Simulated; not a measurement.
Run report: AlSiH$_{7}$O$_{2}$, geometry relaxation (part 2 of 2)

AlSiH$_{7}$O$_{2}$; RKS revPBE/def2-SVP. The input holds or restrains some coordinates. It belongs to a series of runs on one base structure; here: pulled along the bonds that form and break, towards end B.

Geometry of the input (Å):
```
Si 0.0000  0.0000  0.0000
H  0.0000  0.0000  1.8100
O  1.5842  0.0000  -0.5594
H  1.9006  -0.9521  -0.6761
H  -0.6877  1.1914  -0.4862
H  -0.6877  -1.1914  -0.4862
O  1.0384  1.5660  0.6243
Al 2.4929  1.4846  1.6472
H  3.2106  0.1184  1.8753
H  3.0499  2.7795  2.3155
H  0.5308  0.8005  1.7351
```

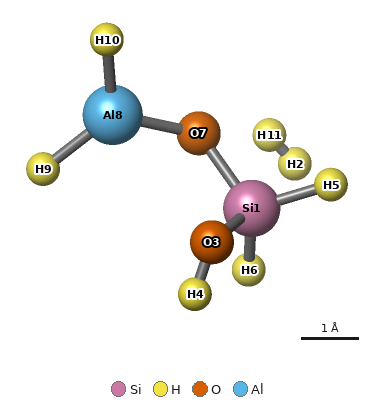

Figure 1. The geometry at step 14 of the log (ball-and-stick view, seen at a tilt; atoms are numbered from 1 in the order of the input).

### Trajectory as extended XYZ, continued
```
11
Properties=species:S:1:pos:R:3:forces:R:3 step=5 energy=-18671.16029
Si    0.2723    0.4133   -0.2832    0.1202  -0.2647  -0.3856
H    -0.0809   -0.1606    2.3292   -0.8763  -1.7789   0.5937
O     1.7731   -0.2023   -0.8266   -0.1087   1.3583  -0.5414
H     1.8777   -1.1446   -0.8257   -0.0882  -1.3882  -0.2059
H    -0.8575    1.2540   -0.8003    0.1188  -0.0454  -0.7972
H    -0.4939   -0.9828   -0.2117    0.5071   0.8068   0.8051
O     1.0117    1.6937    0.5452    0.1813  -0.3205   1.0521
Al    2.5056    1.5184    1.5119   -0.3406   0.0509  -0.1629
H     3.1706    0.1039    1.8748   -0.0644   0.0354  -0.0773
H     3.0204    2.8281    2.2725   -0.0098   0.0704  -0.2030
H     0.2329    0.4758    2.2133    0.5606   1.4758  -0.0777
11
Properties=species:S:1:pos:R:3:forces:R:3 step=6 energy=-18671.67921
Si    0.2999    0.4254   -0.2781   -0.3190   0.1673  -0.5113
H    -0.0970   -0.2174    2.2934   -0.3858  -0.8959   0.3511
O     1.7646   -0.1846   -0.8983    0.0567   0.2275  -0.5040
H     1.8506   -1.1508   -0.9009   -0.1471  -0.1693  -0.1375
H    -0.8031    1.2459   -0.9522    0.5528  -0.3496  -0.3970
H    -0.4433   -0.9207   -0.0297    0.3095   0.6213   0.5879
O     0.9871    1.6669    0.6329    0.0623  -0.3197   0.5874
Al    2.5099    1.5131    1.5275   -0.2833   0.1022  -0.0133
H     3.1656    0.0981    1.8658    0.0224  -0.0304  -0.0453
H     3.0215    2.8477    2.2380    0.0421   0.0567  -0.1568
H     0.1763    0.4733    2.3011    0.0894   0.5899   0.2388
11
Properties=species:S:1:pos:R:3:forces:R:3 step=7 energy=-18672.02112
Si    0.3177    0.4460   -0.2761   -0.1240   0.0789  -0.5189
H    -0.1279   -0.2606    2.2633   -0.4263  -1.0665   0.2674
O     1.7506   -0.1660   -0.9769   -0.1679   0.2760  -0.2864
H     1.8204   -1.1336   -0.9587   -0.0640  -0.1423  -0.0787
H    -0.7263    1.1995   -1.0982    0.5399  -0.2356  -0.0986
H    -0.4175   -0.8386    0.1452    0.2343   0.4852   0.2839
O     0.9645    1.6374    0.7201   -0.0508  -0.2790   0.1212
Al    2.5092    1.5151    1.5604   -0.1699   0.0291  -0.0163
H     3.1812    0.0970    1.8590    0.0194   0.0094  -0.0146
H     3.0429    2.8739    2.1926    0.0549   0.0701  -0.0761
H     0.1172    0.4268    2.3688    0.1545   0.7746   0.4169
11
Properties=species:S:1:pos:R:3:forces:R:3 step=8 energy=-18672.19395
Si    0.3438    0.4312   -0.2409    0.0463   0.2190  -0.4336
H    -0.2626   -0.3005    2.2636   -0.5852  -1.5455   0.0265
O     1.7586   -0.1714   -0.9717   -0.0957  -0.0530  -0.1429
H     1.7645   -1.1352   -1.1220    0.0152   0.1301   0.0254
H    -0.5538    1.1945   -1.1839    0.1560  -0.0834   0.0044
H    -0.4297   -0.7783    0.2491    0.0953   0.2060   0.0592
O     0.9278    1.5550    0.8611    0.2448  -0.2140  -0.1617
Al    2.5435    1.5360    1.5680   -0.1992  -0.0043  -0.0315
H     3.3207    0.1635    1.8157   -0.0018   0.0054   0.0140
H     3.0699    2.9377    2.1028    0.0249   0.0795  -0.0421
H    -0.0508    0.3644    2.4577    0.2993   1.2602   0.6824
11
Properties=species:S:1:pos:R:3:forces:R:3 step=9 energy=-18672.24847
Si    0.3785    0.3891   -0.2177    0.2612   0.1962  -0.5248
H    -0.4504   -0.2317    2.2649   -0.7131  -1.6069  -0.1187
O     1.7552   -0.1227   -1.0968   -0.2417   0.0227   0.0961
H     1.8016   -1.0800   -1.2781   -0.0139   0.1313   0.0615
H    -0.5729    1.1617   -1.0972    0.0889  -0.0926   0.0591
H    -0.3115   -0.8403    0.3182    0.0473   0.0461  -0.0406
O     0.9661    1.4620    0.9277    0.3086  -0.1184  -0.2795
Al    2.5907    1.5204    1.5900   -0.0941   0.0747  -0.0130
H     3.3757    0.1596    1.8789    0.0171   0.0145   0.0117
H     3.1225    2.9677    2.0101   -0.0054  -0.0394  -0.0399
H    -0.2233    0.4112    2.4994    0.3450   1.3718   0.7881
11
Properties=species:S:1:pos:R:3:forces:R:3 step=10 energy=-18672.28000
Si    0.3963    0.3651   -0.1856    0.2208   0.1940  -0.2451
H    -0.6429   -0.1951    2.2248   -0.8723  -1.5541  -0.2421
O     1.7516   -0.0493   -1.1351   -0.1264   0.0259   0.0372
H     1.8372   -1.0019   -1.3176    0.0201   0.0436   0.0170
H    -0.6028    1.1541   -0.9892    0.0650  -0.0620   0.0456
H    -0.2265   -0.9150    0.3098    0.0259   0.0236  -0.0583
O     0.9947    1.3658    1.0178    0.2469  -0.0098  -0.3616
Al    2.6435    1.5062    1.5857   -0.0083  -0.0036  -0.0133
H     3.4490    0.1746    1.9489    0.0176   0.0094   0.0046
H     3.2052    2.9775    1.8426   -0.0190  -0.0031  -0.0188
H    -0.3732    0.4148    2.4973    0.4297   1.3361   0.8349
11
Properties=species:S:1:pos:R:3:forces:R:3 step=11 energy=-18672.31671
Si    0.4082    0.3519   -0.1309    0.2927   0.1568  -0.3018
H    -0.8385   -0.1954    2.1852   -0.9502  -1.2234  -0.1102
O     1.7289    0.0019   -1.1543   -0.0626  -0.0280   0.0626
H     1.8521   -0.9487   -1.3262    0.0255   0.0473   0.0029
H    -0.6180    1.1422   -0.8879   -0.0235  -0.0070   0.0598
H    -0.1711   -0.9586    0.3345    0.0675   0.0177  -0.0678
O     1.0457    1.3256    1.0751    0.1574  -0.0913  -0.2859
Al    2.7180    1.5009    1.5597   -0.0659   0.0334   0.0936
H     3.5274    0.1890    1.9917    0.0265   0.0403  -0.0529
H     3.2567    2.9962    1.7382    0.0128  -0.0630  -0.0471
H    -0.4774    0.3918    2.4144    0.5200   1.1172   0.6469
11
Properties=species:S:1:pos:R:3:forces:R:3 step=12 energy=-18672.35640
Si    0.4209    0.3060   -0.0900    0.4092   0.2063  -0.3494
H    -1.0025   -0.0882    2.1548   -0.8993  -0.9265  -0.1069
O     1.7336    0.0804   -1.1637   -0.0937  -0.1682   0.0680
H     1.9215   -0.8586   -1.3536   -0.0052   0.1584   0.0089
H    -0.6541    1.0971   -0.7720   -0.0466  -0.0321   0.0483
H    -0.0792   -1.0662    0.2875    0.0454   0.0657   0.0665
O     1.0574    1.2453    1.1428    0.1824  -0.1146  -0.1131
Al    2.7339    1.4661    1.5923    0.0671   0.0566  -0.2286
H     3.6163    0.1778    1.9605   -0.0491   0.0723   0.0390
H     3.2796    2.9742    1.6235   -0.0422  -0.1135   0.0692
H    -0.5952    0.4630    2.4174    0.4319   0.7956   0.4982
11
Properties=species:S:1:pos:R:3:forces:R:3 step=13 energy=-18672.38426
Si    0.4458    0.2800   -0.0242    0.2552   0.0942  -0.1348
H    -1.1760   -0.0192    2.0834   -1.2650  -1.2356  -0.3214
O     1.7356    0.1433   -1.1385   -0.0442   0.0051   0.0692
H     1.9619   -0.7780   -1.3572    0.0263   0.0277  -0.0180
H    -0.6785    1.0537   -0.6406   -0.0145   0.0003   0.0153
H     0.0085   -1.1184    0.3246    0.0303   0.0103   0.0204
O     1.0894    1.1584    1.2482    0.0211  -0.0737  -0.2456
Al    2.7860    1.4376    1.5351    0.1828   0.0289  -0.0290
H     3.7105    0.1802    1.8906    0.0073   0.0317  -0.0051
H     3.2910    2.9538    1.5530   -0.0055  -0.0376   0.0087
H    -0.7422    0.5054    2.3250    0.8062   1.1487   0.6403
11
Properties=species:S:1:pos:R:3:forces:R:3 step=14 energy=-18672.41463
Si    0.4552    0.2513    0.0433    0.2339   0.1190   0.0427
H    -1.3444    0.0576    2.0082   -1.4209  -1.0999  -0.3885
O     1.7468    0.1956   -1.0754    0.0615   0.0137   0.0036
H     2.0067   -0.7046   -1.3391    0.0312   0.0150  -0.0140
H    -0.6787    1.0268   -0.5521   -0.0179  -0.0095   0.0127
H     0.0566   -1.1651    0.3562   -0.0001  -0.0174  -0.0238
O     1.1041    1.0793    1.3472    0.3019   0.0086  -0.2000
Al    2.8301    1.4124    1.4888   -0.2013  -0.0946  -0.0787
H     3.8128    0.1845    1.7773    0.0152   0.0150  -0.0072
H     3.2879    2.9403    1.4946    0.0029   0.0032  -0.0130
H    -0.8452    0.5189    2.2506    0.9934   1.0469   0.6664
11
Properties=species:S:1:pos:R:3:forces:R:3 step=15 energy=-18672.46411
Si    0.4661    0.2238    0.1084    0.1622   0.1415   0.1652
H    -1.4986    0.1572    1.9382   -1.2080  -0.6664  -0.3338
O     1.7722    0.2629   -1.0029    0.1764  -0.0876  -0.0055
H     2.0798   -0.6121   -1.3084   -0.0214   0.1351   0.0358
H    -0.6843    0.9899   -0.4691    0.0223  -0.0181  -0.0157
H     0.1028   -1.2151    0.3662    0.0130   0.0142  -0.0452
O     1.1088    1.0095    1.4424    0.4150  -0.0170  -0.2426
Al    2.8516    1.3717    1.4311   -0.3667  -0.1466  -0.1055
H     3.8876    0.1752    1.6705   -0.0210   0.0117  -0.0098
H     3.2755    2.9090    1.4090    0.0010   0.0088  -0.0307
H    -0.9296    0.5249    2.2140    0.8273   0.6243   0.5877
11
Properties=species:S:1:pos:R:3:forces:R:3 step=16 energy=-18672.53137
Si    0.4588    0.2156    0.1715    0.1266   0.1626   0.4304
H    -1.5713    0.2015    1.9038   -1.2501  -0.6489  -0.4013
O     1.8434    0.3492   -0.8579    0.3211  -0.1578  -0.0149
H     2.1957   -0.4940   -1.2129   -0.0640   0.2558   0.0814
H    -0.6757    0.9823   -0.4353    0.0467  -0.0265  -0.0570
H     0.1165   -1.2424    0.3497    0.0311   0.0555  -0.1005
O     1.0839    0.9483    1.5417    0.3441  -0.0366  -0.3215
Al    2.8324    1.3079    1.3247   -0.3778  -0.2394  -0.2035
H     3.9035    0.1342    1.5429   -0.0464   0.0150   0.0145
H     3.2436    2.8475    1.2720   -0.0038   0.0254  -0.0611
H    -0.9989    0.5468    2.1993    0.8725   0.5949   0.6335
11
Properties=species:S:1:pos:R:3:forces:R:3 step=17 energy=-18672.64224
Si    0.4474    0.2307    0.2194    0.0256   0.1821   0.5899
H    -1.6075    0.2137    1.9119   -1.4382  -0.6901  -0.5576
O     1.8983    0.4295   -0.7378    0.4911  -0.0773   0.0781
H     2.3003   -0.3856   -1.1046   -0.0730   0.1936   0.0343
H    -0.6490    1.0035   -0.4467    0.0292  -0.0320  -0.0134
H     0.1347   -1.2428    0.2970    0.0189   0.0872  -0.0746
O     1.0602    0.9204    1.6162    0.1530  -0.1578  -0.4995
Al    2.8018    1.2417    1.2211   -0.2709  -0.1210  -0.2711
H     3.8721    0.0801    1.5089   -0.0246   0.0156   0.0153
H     3.2048    2.7830    1.0870    0.0148  -0.0258  -0.0429
H    -1.0309    0.5228    2.2271    1.0741   0.6255   0.7415
11
Properties=species:S:1:pos:R:3:forces:R:3 step=18 energy=-18672.68876
Si    0.4426    0.2571    0.2491    0.0379   0.0852   0.4523
H    -1.6341    0.1795    1.9183   -1.5219  -0.7054  -0.5935
O     1.9347    0.4513   -0.6704    0.3078  -0.0286   0.0851
H     2.3305   -0.3553   -1.0582   -0.0388   0.1336   0.0177
H    -0.6278    1.0378   -0.4467    0.0197   0.0056  -0.0013
H     0.1257   -1.2155    0.2751    0.0157   0.0682  -0.0337
O     1.0539    0.9237    1.6528    0.0339  -0.1236  -0.4717
Al    2.7867    1.2254    1.1951   -0.0197  -0.0536  -0.3549
H     3.8521    0.0651    1.5009    0.0010   0.0123   0.0847
H     3.2117    2.7533    0.9670   -0.0204  -0.0428   0.0466
H    -1.0439    0.4746    2.2165    1.1847   0.6492   0.7685
11
Properties=species:S:1:pos:R:3:forces:R:3 step=19 energy=-18672.63238 accepted=F
Si    0.4070    0.2746    0.2584   -0.0296   0.2595   0.4685
H    -1.6049    0.1459    1.9785   -1.6344  -0.7566  -0.7154
O     1.9969    0.4889   -0.5684   -0.2106  -0.5797  -0.8239
H     2.3922   -0.2827   -1.0197   -0.0056   0.0782  -0.0871
H    -0.5949    1.0852   -0.5071    0.0191  -0.0285   0.0240
H     0.0855   -1.1924    0.1834    0.0517   0.0295   0.0031
O     1.0186    0.9171    1.6604    0.0540  -0.1366  -0.6014
Al    2.7510    1.1660    1.0612    0.6447   0.4083   1.0532
H     3.8138    0.0690    1.6193   -0.1319   0.0927  -0.1543
H     3.1963    2.6916    0.8277   -0.0350  -0.0453   0.0122
H    -1.0296    0.4339    2.3059    1.2777   0.6785   0.8210
11
Properties=species:S:1:pos:R:3:forces:R:3 step=20 energy=-18672.71538
Si    0.4243    0.2670    0.2639    0.2637   0.1806   0.3700
H    -1.6450    0.1550    1.9518   -1.6918  -0.8073  -0.6362
O     1.9630    0.4539   -0.6338    0.0407  -0.0396   0.0567
H     2.3417   -0.3364   -1.0664   -0.0037   0.0757  -0.0066
H    -0.6196    1.0574   -0.4604    0.0054  -0.0047  -0.0043
H     0.1167   -1.2039    0.2509   -0.0095   0.0190  -0.0059
O     1.0512    0.9350    1.6542    0.0209  -0.1546  -0.5714
Al    2.7879    1.2055    1.1246    0.0393  -0.0464   0.0807
H     3.8475    0.0711    1.5582   -0.0413   0.0401  -0.0353
H     3.2139    2.7365    0.9341   -0.0095  -0.0196  -0.0407
H    -1.0495    0.4557    2.2223    1.3859   0.7567   0.7932
11
Properties=species:S:1:pos:R:3:forces:R:3 step=21 energy=-18672.71819
Si    0.4246    0.2570    0.2720    0.3155   0.3020   0.3207
H    -1.6348    0.1578    1.9581   -1.6216  -0.7917  -0.6028
O     1.9782    0.4491   -0.5987   -0.1654   0.0509   0.0821
H     2.3169   -0.2799   -1.1451    0.1333  -0.0890  -0.0911
H    -0.6109    1.0334   -0.4789   -0.0251  -0.0016   0.0078
H     0.1201   -1.2129    0.2600   -0.0044  -0.0110   0.0233
O     1.0416    0.9525    1.6522   -0.0023  -0.2348  -0.5216
Al    2.7882    1.1904    1.1429   -0.0155   0.0696  -0.0077
H     3.8344    0.0725    1.6016    0.0532  -0.0696   0.0436
H     3.2148    2.7108    0.9060    0.0263   0.0386  -0.0071
H    -1.0412    0.4662    2.2294    1.3060   0.7366   0.7528
11
Properties=species:S:1:pos:R:3:forces:R:3 step=22 energy=-18672.72129
Si    0.4200    0.2569    0.2686    0.3204   0.1995   0.3080
H    -1.6322    0.1576    1.9649   -1.6154  -0.7896  -0.6043
O     1.9751    0.4385   -0.5959   -0.0845   0.1709   0.1346
H     2.3424   -0.2562   -1.1656    0.0644  -0.1552  -0.1192
H    -0.6154    1.0305   -0.4852   -0.0150   0.0089   0.0036
H     0.1109   -1.2120    0.2684   -0.0144  -0.0092   0.0151
O     1.0388    0.9522    1.6467   -0.0060  -0.1993  -0.5003
Al    2.7861    1.1869    1.1432   -0.0094   0.0568  -0.0136
H     3.8299    0.0699    1.6166    0.0381  -0.0496   0.0292
H     3.2170    2.7056    0.8977    0.0260   0.0315  -0.0050
H    -1.0407    0.4670    2.2400    1.2957   0.7353   0.7519
11
Properties=species:S:1:pos:R:3:forces:R:3 step=23 energy=-18672.72190
Si    0.4211    0.2524    0.2674    0.2586   0.2195   0.3634
H    -1.6351    0.1568    1.9598   -1.6340  -0.7967  -0.6061
O     1.9723    0.4412   -0.5940    0.0436  -0.0313  -0.0596
H     2.3331   -0.2472   -1.1838   -0.0103   0.0278   0.0229
H    -0.6229    1.0259   -0.4775    0.0093  -0.0110  -0.0067
H     0.1088   -1.2171    0.2781    0.0042   0.0094  -0.0094
O     1.0398    0.9494    1.6443    0.0409  -0.1589  -0.4733
Al    2.7901    1.1909    1.1461   -0.0107   0.0189   0.0086
H     3.8322    0.0700    1.6345   -0.0088   0.0035  -0.0043
H     3.2351    2.7092    0.8925   -0.0085  -0.0252   0.0043
H    -1.0425    0.4654    2.2322    1.3157   0.7441   0.7602
```

### Key numbers

```json
{"quantity": "outcome", "value": "converged under the restraints of the input"}
{"quantity": "total energy", "value": "−18672.7220 eV"}
{"quantity": "mean-field energy", "value": "−18672.7220 eV"}
{"quantity": "largest force (length of the vector) at the end, held atoms and coordinates included", "value": "1.916 eV/Å"}
{"quantity": "hardware", "value": "2 threads of Arm Neoverse V1, 24 GiB of memory available, shared host"}
{"quantity": "wall time", "value": "47 s (CPU time 90 s)"}
{"quantity": "peak memory", "value": "0.13 GiB"}
```
